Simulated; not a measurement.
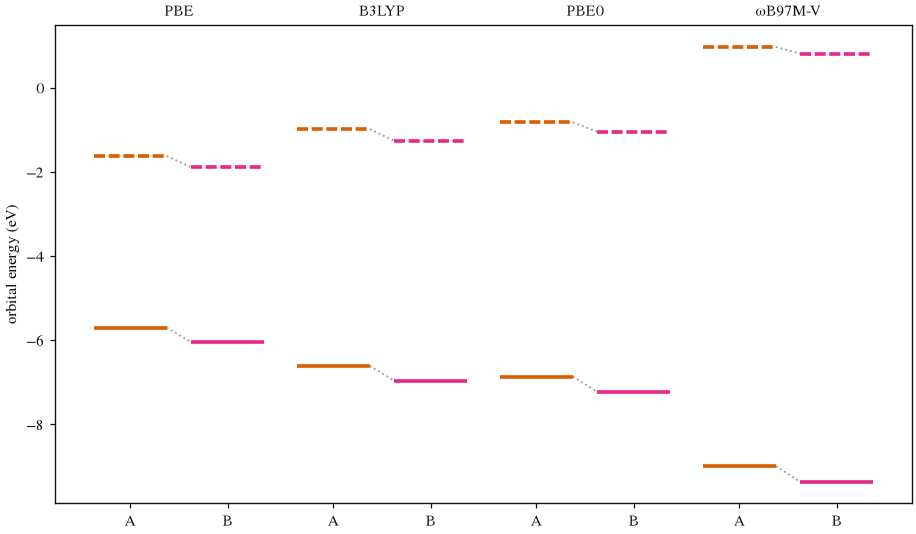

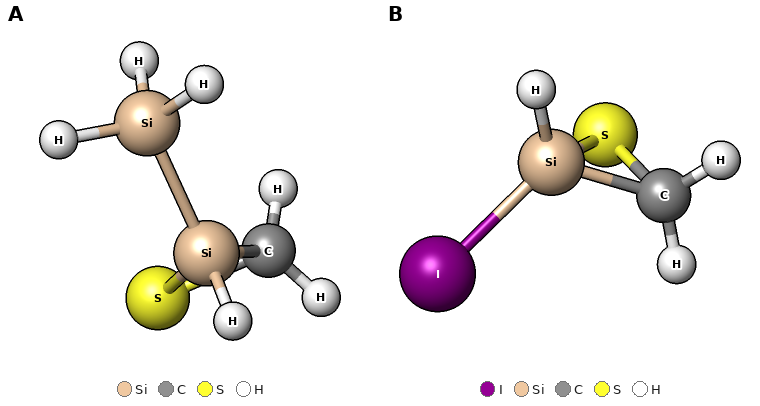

One change: A, CH₆SSi₂ (SMILES [SiH3][Si@@H]1CS1), becomes B, CH₃ISSi (SMILES I[Si@H]1CS1). SiH₃ on Si is replaced by I. HOMO (solid) and LUMO (dashed) computed in def2-TZVPP at PBE0-D4/def2-TZVP geometries, both minima by their frequencies, gas phase. Empty levels above zero depend strongly on the basis.

Question: What does the change do to HOMO and LUMO?

Answer: PBE: the HOMO falls by 0.35 eV, the LUMO falls by 0.27 eV, and the separation goes from 4.08 to 4.15 eV. B3LYP: the HOMO falls by 0.35 eV, the LUMO falls by 0.28 eV, and the separation goes from 5.63 to 5.70 eV. PBE0: the HOMO falls by 0.36 eV, the LUMO falls by 0.23 eV, and the separation goes from 6.04 to 6.18 eV. ωB97M-V: the HOMO falls by 0.37 eV, the LUMO falls by 0.16 eV, and the separation goes from 9.96 to 10.17 eV.

Question: Do the functionals agree on the effect?

Answer: They agree on the direction for both levels; the HOMO shift lies between −0.37 and −0.35 eV and the LUMO shift between −0.28 and −0.16 eV, while the separations themselves differ by up to 6.0 eV between functionals.

Caveats: core potentials past krypton; spin-orbit coupling is left out, and with I it can shift these values.
